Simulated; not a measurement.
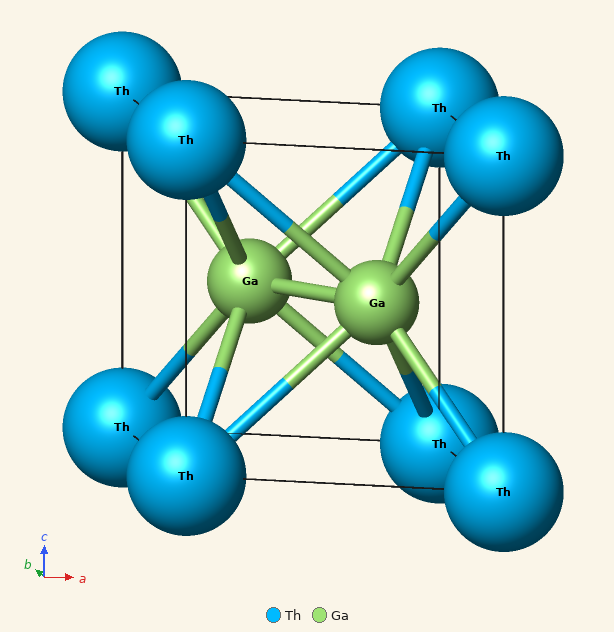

The crystal in a ball-and-stick representation, seen slightly off an axis. Lines trace the edges of the conventional unit cell.

Cell constants: a = 4.235 Å, b = 4.235 Å, c = 4.285 Å, α = 90.00°, β = 90.00°, γ = 120.00°.

> Find the formula by counting the atoms in the cell.

ThGa$_{2}$. The cell holds 1 Th, 2 Ga, counting shared atoms by their share.

> Give the space group.

P6/mmm (No. 191), with Th on 1a and Ga on 2d.

> Which known structure type is this?

AlB₂ type.

> Does the bonding give isolated units, chains, sheets or a framework?

The bonds build a three-dimensional framework.

The initial geometry was a structure type known for this compound. Earlier steps of the study may have refined or changed the cell and positions. It was run through an electronic-structure code as a DFT input.

The r2SCAN phonon run behind this needed 12 min of wall time on 4 threads of Arm Neoverse V1, with a peak memory of 7.5 GiB. The host was shared with other jobs. The program was a development build.
